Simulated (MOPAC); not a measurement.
# AlBH3SO2F (SMILES O[B](S)[Al]([OH])[F]), step by step

We compute a structure relaxation (singlet AlBH3SO2F, PM6-D3H4X), then the harmonic vibrations (singlet AlBH3SO2F, PM6-D3H4X), then the charge distribution (singlet AlBH3SO2F, PM6-D3H4X), then the vertical excitations (singlet AlBH3SO2F, INDO/S(8 orbitals)), then the energy (doublet AlBH3SO2F+, PM6-D3H4X), then a geometry optimisation (doublet AlBH3SO2F+, PM6-D3H4X) of AlBFH3O2S. 

Program for the calculation: MOPAC 23.2.5.

6 further runs of the same task are left out: 2 that didn't finish, 4 set aside as unsound or not needed.

### Step 1. Starting point

The species is AlBH3SO2F (9 atoms), meant as a singlet with charge 0. As SMILES, `O[B](S)[Al]([OH])[F]`. All atoms were displaced at random from a relaxed shape. The run starts from this shape.

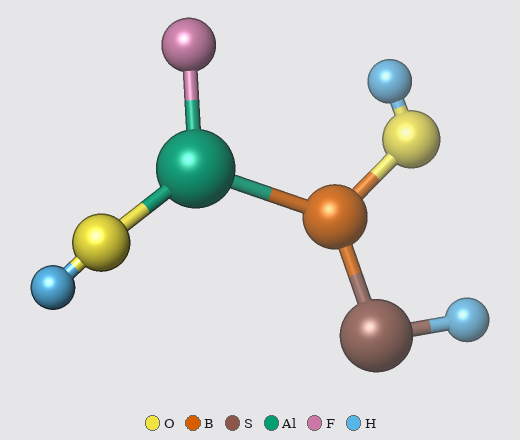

Viewed from a chosen angle; oxygen yellow, boron orange, sulfur brown, aluminium teal, fluorine pink, hydrogen blue.

### Step 2. A geometry optimisation at PM6-D3H4X (run 1)

calc.mop reads:

```
GNORM=0.1 LBFGS CYCLES=300 PM6-D3H4X AUX(PRECISION=6) T=10M THREADS=1
AlBFH3O2S optimise

O     -1.726111 1    -0.349760 1     1.153502 1
B     -0.502832 1    -0.597650 1     0.302826 1
S     -0.212759 1    -2.212870 1    -0.094502 1
Al     0.585798 1     1.028191 1    -0.305879 1
O      1.920459 1     0.990200 1    -1.396185 1
F     -0.083322 1     2.431022 1     0.295012 1
H     -1.862649 1     0.454221 1     1.313967 1
H     -1.195359 1    -2.760719 1     0.570409 1
H      2.727668 1     0.846120 1    -1.734705 1
```

Command:

```bash
$ mopac calc.mop
```

calc.out:

```text
MOPAC v23.2.5
PM6-D3H4X CALCULATION RESULTS

 *  PM6-D3H4   - CORRECT DISPERSION AND HYDROGEN BOND TERMS USING THE D3H4 METHOD
 *  LBFGS      - USE THE LBFGS GEOMETRY OPTIMIZER
 *  THREADS=1  - MULTI-THREADING NOT USED
 *  CYCLES=    - DO A MAXIMUM OF 300 STEPS
 *  GNORM      - EXIT WHEN GRADIENT NORM DROPS BELOW 0.100
 *  AUX        - OUTPUT AUXILIARY INFORMATION
GNORM=0.1 LBFGS CYCLES=300 PM6-D3H4X AUX(PRECISION=6) T=10M THREADS=1
 AlBFH3O2S optimise

   ATOM   CHEMICAL          X               Y               Z
  NUMBER   SYMBOL      (ANGSTROMS)     (ANGSTROMS)     (ANGSTROMS)

     1       O         -1.72611100  *  -0.34976000  *   1.15350200  *
     2       B         -0.50283200  *  -0.59765000  *   0.30282600  *
     3       S         -0.21275900  *  -2.21287000  *  -0.09450200  *
     4      Al          0.58579800  *   1.02819100  *  -0.30587900  *
     5       O          1.92045900  *   0.99020000  *  -1.39618500  *
     6       F         -0.08332200  *   2.43102200  *   0.29501200  *
     7       H         -1.86264900  *   0.45422100  *   1.31396700  *
     8       H         -1.19535900  *  -2.76071900  *   0.57040900  *
     9       H          2.72766800  *   0.84612000  *  -1.73470500  *

          CARTESIAN COORDINATES

    NO.       ATOM           X           Y           Z

     1         O         -1.7261     -0.3498      1.1535
     2         B         -0.5028     -0.5977      0.3028
     3         S         -0.2128     -2.2129     -0.0945
     4        Al          0.5858      1.0282     -0.3059
     5         O          1.9205      0.9902     -1.3962
     6         F         -0.0833      2.4310      0.2950
     7         H         -1.8626      0.4542      1.3140
     8         H         -1.1954     -2.7607      0.5704
     9         H          2.7277      0.8461     -1.7347

           Empirical Formula: H3 O2 B S Al F  =     9 atoms

      MOLECULAR POINT GROUP   :   C1

      RHF CALCULATION, NO. OF DOUBLY OCCUPIED LEVELS = 17

          Geometry optimization using L-BFGS
 CYCLE:     1 TIME:   0.012 TIME LEFT: 10.00M  GRAD.:   194.748 HEAT: -228.4699
 CYCLE:     2 TIME:   0.008 TIME LEFT: 10.00M  GRAD.:   192.611 HEAT: -228.8472
 CYCLE:     3 TIME:   0.008 TIME LEFT: 10.00M  GRAD.:   108.845 HEAT: -244.1360
 CYCLE:     4 TIME:   0.008 TIME LEFT: 10.00M  GRAD.:   192.871 HEAT: -228.8513
 CYCLE:     5 TIME:   0.008 TIME LEFT: 10.00M  GRAD.:   109.361 HEAT: -244.1154
 CYCLE:     6 TIME:   0.004 TIME LEFT: 10.00M  GRAD.:    35.190 HEAT: -246.7136
 CYCLE:     7 TIME:   0.008 TIME LEFT: 10.00M  GRAD.:    31.348 HEAT: -247.3767
 CYCLE:     8 TIME:   0.008 TIME LEFT: 10.00M  GRAD.:    48.613 HEAT: -250.9799
 CYCLE:     9 TIME:   0.004 TIME LEFT: 10.00M  GRAD.:    67.375 HEAT: -253.1823
 CYCLE:    10 TIME:   0.008 TIME LEFT: 10.00M  GRAD.:    71.872 HEAT: -254.1842
 CYCLE:    11 TIME:   0.004 TIME LEFT: 10.00M  GRAD.:    24.993 HEAT: -255.7067
 CYCLE:    12 TIME:   0.008 TIME LEFT: 10.00M  GRAD.:    17.479 HEAT: -256.1145
 CYCLE:    13 TIME:   0.008 TIME LEFT: 10.00M  GRAD.:    16.439 HEAT: -256.5758
 CYCLE:    14 TIME:   0.004 TIME LEFT: 10.00M  GRAD.:    13.240 HEAT: -256.9612
 CYCLE:    15 TIME:   0.008 TIME LEFT: 10.00M  GRAD.:    20.930 HEAT: -257.1399
 CYCLE:    16 TIME:   0.008 TIME LEFT: 10.00M  GRAD.:    11.399 HEAT: -257.3639
 CYCLE:    17 TIME:   0.004 TIME LEFT: 10.00M  GRAD.:    10.471 HEAT: -257.5658
 CYCLE:    18 TIME:   0.008 TIME LEFT: 10.00M  GRAD.:    13.338 HEAT: -257.8671
 CYCLE:    19 TIME:   0.008 TIME LEFT: 10.00M  GRAD.:    27.767 HEAT: -258.0320
 CYCLE:    20 TIME:   0.004 TIME LEFT: 10.00M  GRAD.:    13.156 HEAT: -258.4013
 CYCLE:    21 TIME:   0.008 TIME LEFT: 10.00M  GRAD.:    13.497 HEAT: -258.6522
 CYCLE:    22 TIME:   0.004 TIME LEFT: 10.00M  GRAD.:    22.861 HEAT: -259.0936
 CYCLE:    23 TIME:   0.008 TIME LEFT: 10.00M  GRAD.:    18.024 HEAT: -259.5083
 CYCLE:    24 TIME:   0.008 TIME LEFT: 10.00M  GRAD.:    21.615 HEAT: -259.7188
 CYCLE:    25 TIME:   0.004 TIME LEFT: 10.00M  GRAD.:    12.968 HEAT: -259.8199
 CYCLE:    26 TIME:   0.008 TIME LEFT: 10.00M  GRAD.:     6.944 HEAT: -259.9297
 CYCLE:    27 TIME:   0.008 TIME LEFT: 10.00M  GRAD.:     6.285 HEAT: -259.9803
 CYCLE:    28 TIME:   0.004 TIME LEFT: 10.00M  GRAD.:     5.836 HEAT: -260.0489
 CYCLE:    29 TIME:   0.008 TIME LEFT: 10.00M  GRAD.:    27.530 HEAT: -259.8867
 CYCLE:    30 TIME:   0.004 TIME LEFT: 10.00M  GRAD.:     5.240 HEAT: -260.1610
 CYCLE:    31 TIME:   0.008 TIME LEFT: 10.00M  GRAD.:     3.324 HEAT: -260.1812
 CYCLE:    32 TIME:   0.004 TIME LEFT: 10.00M  GRAD.:     4.306 HEAT: -260.2118
 CYCLE:    33 TIME:   0.008 TIME LEFT: 10.00M  GRAD.:     4.549 HEAT: -260.2496
 CYCLE:    34 TIME:   0.008 TIME LEFT: 10.00M  GRAD.:    23.097 HEAT: -260.1295
 CYCLE:    35 TIME:   0.004 TIME LEFT: 10.00M  GRAD.:     2.551 HEAT: -260.2776
 CYCLE:    36 TIME:   0.008 TIME LEFT: 10.00M  GRAD.:     1.935 HEAT: -260.2825
 CYCLE:    37 TIME:   0.004 TIME LEFT: 10.00M  GRAD.:     2.425 HEAT: -260.2930
 CYCLE:    38 TIME:   0.008 TIME LEFT: 10.00M  GRAD.:     2.855 HEAT: -260.3051
 CYCLE:    39 TIME:   0.008 TIME LEFT: 10.00M  GRAD.:     5.384 HEAT: -260.3272
 CYCLE:    40 TIME:   0.008 TIME LEFT: 10.00M  GRAD.:     4.429 HEAT: -260.3347
 CYCLE:    41 TIME:   0.004 TIME LEFT: 10.00M  GRAD.:     1.444 HEAT: -260.3423
 CYCLE:    42 TIME:   0.008 TIME LEFT: 10.00M  GRAD.:     0.982 HEAT: -260.3441
 CYCLE:    43 TIME:   0.004 TIME LEFT: 10.00M  GRAD.:     1.185 HEAT: -260.3460
 CYCLE:    44 TIME:   0.008 TIME LEFT: 10.00M  GRAD.:     1.504 HEAT: -260.3496
 CYCLE:    45 TIME:   0.008 TIME LEFT:  9.99M  GRAD.:     6.224 HEAT: -260.3430
 CYCLE:    46 TIME:   0.004 TIME LEFT:  9.99M  GRAD.:     1.063 HEAT: -260.3542
 CYCLE:    47 TIME:   0.008 TIME LEFT:  9.99M  GRAD.:     0.552 HEAT: -260.3551
 CYCLE:    48 TIME:   0.008 TIME LEFT:  9.99M  GRAD.:     0.321 HEAT: -260.3557
 CYCLE:    49 TIME:   0.004 TIME LEFT:  9.99M  GRAD.:     0.390 HEAT: -260.3559
 CYCLE:    50 TIME:   0.008 TIME LEFT:  9.99M  GRAD.:     0.170 HEAT: -260.3559
 CYCLE:    51 TIME:   0.004 TIME LEFT:  9.99M  GRAD.:     0.156 HEAT: -260.3560
 CYCLE:    52 TIME:   0.008 TIME LEFT:  9.99M  GRAD.:     0.232 HEAT: -260.3561
 CYCLE:    53 TIME:   0.004 TIME LEFT:  9.99M  GRAD.:     0.314 HEAT: -260.3562
 CYCLE:    54 TIME:   0.008 TIME LEFT:  9.99M  GRAD.:     0.205 HEAT: -260.3563
 CYCLE:    55 TIME:   0.004 TIME LEFT:  9.99M  GRAD.:     0.175 HEAT: -260.3563
 CYCLE:    56 TIME:   0.008 TIME LEFT:  9.99M  GRAD.:     0.125 HEAT: -260.3563
 CYCLE:    57 TIME:   0.004 TIME LEFT:  9.99M  GRAD.:     0.146 HEAT: -260.3563
 CYCLE:    58 TIME:   0.008 TIME LEFT:  9.99M  GRAD.:     0.111 HEAT: -260.3564
 CYCLE:    59 TIME:   0.004 TIME LEFT:  9.99M  GRAD.:     0.127 HEAT: -260.3564
 CYCLE:    60 TIME:   0.008 TIME LEFT:  9.99M  GRAD.:     0.148 HEAT: -260.3564
 CYCLE:    61 TIME:   0.004 TIME LEFT:  9.99M  GRAD.:     0.059 HEAT: -260.3564

 -------------------------------------------------------------------------------
 GNORM=0.1 LBFGS CYCLES=300 PM6-D3H4X AUX(PRECISION=6) T=10M THREADS=1
 AlBFH3O2S optimise

     HERBERTS TEST WAS SATISFIED IN BFGS
     SCF FIELD WAS ACHIEVED

                              PM6-D3H4X CALCULATION

          FINAL HEAT OF FORMATION =       -260.35644 KCAL/MOL =   -1089.33135 KJ/MOL

          COSMO AREA              =        140.29 SQUARE ANGSTROMS
          COSMO VOLUME            =        133.33 CUBIC ANGSTROMS

          GRADIENT NORM           =          0.05891          =       0.01964 PER ATOM
          IONIZATION POTENTIAL    =          9.823602 EV
          HOMO LUMO ENERGIES (EV) =         -9.824 -0.478
          NO. OF FILLED LEVELS    =         17
          MOLECULAR WEIGHT        =        123.8724         POINT GROUP:  Cs

          MOLECULAR DIMENSIONS (Angstroms)

            Atom       Atom       Distance
            H     8    F     6     5.50627
            H     9    H     7     5.10699
            S     3    H     9     0.03728

          SCF CALCULATIONS        =         62

          WALL-CLOCK TIME         =      0.406 SECONDS
          COMPUTATION TIME        =      0.334 SECONDS

   ATOM   CHEMICAL          X               Y               Z
  NUMBER   SYMBOL      (ANGSTROMS)     (ANGSTROMS)     (ANGSTROMS)

     1       O         -1.60048791  *  -0.37826812  *   1.09304742  *
     2       B         -0.50568856  *  -0.44030577  *   0.30587640  *
     3       S         -0.02359874  *  -2.08028877  *  -0.16895985  *
     4      Al          0.52351919  *   1.11285349  *  -0.30578144  *
     5       O          1.94787203  *   1.14648564  *  -1.28535711  *
     6       F         -0.00552580  *   2.59453904  *   0.15453670  *
     7       H         -1.96087453  *   0.44962811  *   1.41397014  *
     8       H         -0.97416761  *  -2.81791295  *   0.44804909  *
     9       H          2.24984492  *   0.24202435  *  -1.55093636  *

                             CARTESIAN COORDINATES

   1    O       -1.600487906    -0.378268121     1.093047423
   2    B       -0.505688557    -0.440305773     0.305876404
   3    S       -0.023598739    -2.080288773    -0.168959850
   4   Al        0.523519192     1.112853487    -0.305781439
   5    O        1.947872033     1.146485641    -1.285357108
   6    F       -0.005525796     2.594539035     0.154536704
   7    H       -1.960874532     0.449628106     1.413970141
   8    H       -0.974167610    -2.817912947     0.448049089
   9    H        2.249844916     0.242024346    -1.550936363

           Empirical Formula: H3 O2 B S Al F  =     9 atoms

      MOLECULAR POINT GROUP   :   Cs

                  EIGENVALUES
 -38.82108 -31.26278 -29.88053 -28.39955 -20.63565 -17.42091 -16.92751 -15.02791
 -14.73213 -14.63473 -14.43473 -14.35869 -13.65190 -11.91065 -11.65118 -10.39180
  -9.82360  -0.47847  -0.32917   0.35989   1.38321   1.64241   1.70869   1.78700
   2.25442   2.41165   2.70410   3.41141   3.85477   4.48658   5.12068   6.17924
  93.54776  93.56039  94.04255  95.35600  95.59485

              NET ATOMIC CHARGES AND DIPOLE CONTRIBUTIONS

  ATOM NO.   TYPE          CHARGE      No. of ELECS.   s-Pop       p-Pop       d-Pop
    1          O          -0.475897        6.4759     1.69535     4.78055
    2          B           0.043560        2.9564     1.10761     1.84883
    3          S          -0.275876        6.2759     1.90709     4.24946     0.11933
    4         Al           0.886324        2.1137     0.87493     1.17495     0.06380
    5          O          -0.630702        6.6307     1.81954     4.81116
    6          F          -0.421860        7.4219     1.96493     5.45693
    7          H           0.351201        0.6488     0.64880
    8          H           0.202066        0.7979     0.79793
    9          H           0.321183        0.6788     0.67882
 DIPOLE           X         Y         Z       TOTAL
 POINT-CHG.    -0.859    -2.067     0.496     2.293
 HYBRID        -0.495    -0.280     0.330     0.658
 SUM           -1.355    -2.347     0.826     2.833

          ATOMIC ORBITAL ELECTRON POPULATIONS

     Atom    s        px        py        pz      x^2-y^2     xz        z^2       yz        xy
    1  O   1.69535   1.56966   1.55640   1.65449
    2  B   1.10761   0.58902   0.78388   0.47593
    3  S   1.90709   1.46510   1.12895   1.65541   0.01608   0.02380   0.01029   0.02434   0.04482
    4 Al   0.87493   0.40258   0.50015   0.27221   0.01658   0.01312   0.00884   0.01015   0.01511
    5  O   1.81954   1.61986   1.43701   1.75429
    6  F   1.96493   1.91602   1.62098   1.91993
    7  H   0.64880
    8  H   0.79793
    9  H   0.67882

 *                    *
 * JOB ENDED NORMALLY *
 *                    *

 TOTAL JOB TIME:             0.41 SECONDS

 == MOPAC DONE ==
```

Run time: 0.44 s. Hardware: 1 thread of Arm Neoverse N1, shared host.

Step by step:

```
step  energy from the first frame kept (eV)  largest force (eV/Å)
   0                                 0.0000                5.8011
   3                                -0.0165                5.7517
   6                                -0.8199                0.7739
   9                                -1.1151                2.1597
  12                                -1.2188                0.4857
  15                                -1.2530                0.2559
  18                                -1.2819                0.6350
  21                                -1.3280                0.4888
  24                                -1.3595                0.3332
  27                                -1.3694                0.1289
  30                                -1.3751                0.0696
  33                                -1.3729                0.7543
  36                                -1.3800                0.0616
  39                                -1.3818                0.1016
  42                                -1.3823                0.0280
  45                                -1.3826                0.0339
  48                                -1.3827                0.0103
  51                                -1.3827                0.0048
  54                                -1.3827                0.0040
  57                                -1.3827                0.0024
  60                                -1.3827                0.0012
```

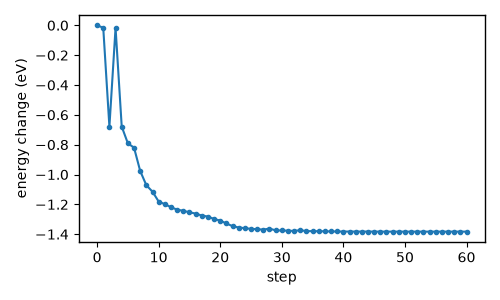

Energy along the run.

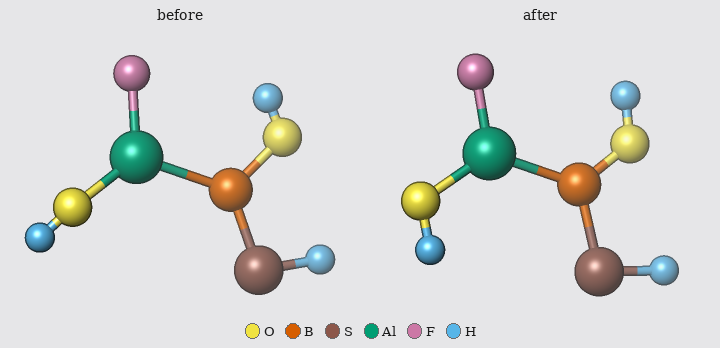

Before and after, at one scale.

After the run. Bond lengths: O1–B2 1.350 Å, B2–S3 1.774 Å, B2–Al4 1.961 Å, Al4–O5 1.729 Å, Al4–F6 1.639 Å, O1–H7 0.958 Å, S3–H8 1.352 Å, O5–H9 0.990 Å. Angles: O1–B2–S3 114.8°, O1–B2–Al4 124.8°, S3–B2–Al4 120.4°, B2–Al4–O5 128.6°, B2–Al4–F6 117.3°, O5–Al4–F6 114.0°, B2–O1–H7 122.7°, B2–S3–H8 101.0°, Al4–O5–H9 112.7°.

### Step 3. Vibrational wavenumbers at PM6-D3H4X (run 2)

calc.mop reads:

```
PM6-D3H4X THERMO(298,598,100) FORCE LET AUX(PRECISION=9) THREADS=1
frequencies of AlBFH3O2S

O -1.600488 1 -0.378268 1 1.093047 1
B -0.505689 1 -0.440306 1 0.305876 1
S -0.023599 1 -2.080289 1 -0.168960 1
Al 0.523519 1 1.112853 1 -0.305781 1
O 1.947872 1 1.146486 1 -1.285357 1
F -0.005526 1 2.594539 1 0.154537 1
H -1.960875 1 0.449628 1 1.413970 1
H -0.974168 1 -2.817913 1 0.448049 1
H 2.249845 1 0.242024 1 -1.550936 1
```

Command:

```bash
$ mopac calc.mop
```

calc.out (excerpt; [...] marks lines left out):

```text
MOPAC v23.2.5
PM6-D3H4X CALCULATION RESULTS
[...]
           Empirical Formula: H3 O2 B S Al F  =     9 atoms
      MOLECULAR POINT GROUP   :   Cs
[...]
 DIPOLE           X         Y         Z       TOTAL
 POINT-CHG.    -0.891     2.112    -0.037     2.293
 HYBRID        -0.581     0.308     0.001     0.658
 SUM           -1.472     2.420    -0.036     2.833
          GRADIENT NORM =   0.09815
[...]
           FORCE CONSTANT IN CARTESIAN COORDINATES (Millidynes/A)
    ATOM   CHEMICAL       X               Y               Z
   NUMBER   SYMBOL  FORCE CONSTANT  FORCE CONSTANT  FORCE CONSTANT
      1       O        7.375964        2.336015        0.408249
      2       B        8.277885        5.925448        0.813153
      3       S        4.069838        4.384692        0.174562
      4      Al        7.898160        7.258551        0.783656
      5       O        6.230146        3.040563        0.157957
      6       F        1.473627        4.918602        0.091440
      7       H        1.758250        1.975212        0.177966
      8       H        2.723566        1.686322        0.064257
      9       H        1.709575        2.611048        0.063516
[...]
 * JOB ENDED NORMALLY *
[...]
```

It took 0.52 s on 1 thread of Arm Neoverse N1, shared host.

(Continued in part 2 of 4.)
